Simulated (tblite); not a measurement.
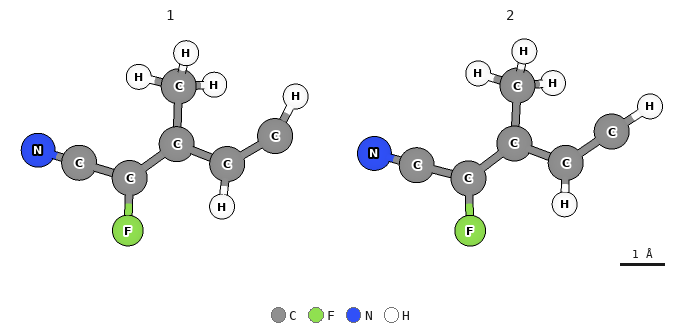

Two geometries of C6H5FN (multiplicity 2), drawn at one scale. One is the start of a relaxation, the other its converged end. A ball-and-stick model, seen at a tilt.

Method: GFN2-xTB geometry optimisation, gas phase in tblite 0.8.0. 

### Which one is relaxed?

Structure 1 is the relaxed one. The atom that moves furthest after the best rigid fit is an H atom (0.49 Å). Largest moves by element: H 0.49 Å, C 0.16 Å, N 0.11 Å, F 0.06 Å. Among the contacts that change: C–N 1.166 → 1.147 Å, C–H 1.102 → 1.089 Å, C–C 1.423 → 1.411 Å, C–H 1.076 → 1.087 Å. Bond angles that change, for instance: C–C–H 178.9° → 141.7°, C–C–H 118.7° → 113.9°, C–C–C 122.7° → 126.5°. The energy falls by 0.190 eV in 55 geometry steps. Cost: 0.77 s on 1 thread of Intel(R) Xeon(R) Processor @ 2.50GHz, with other jobs on the host.
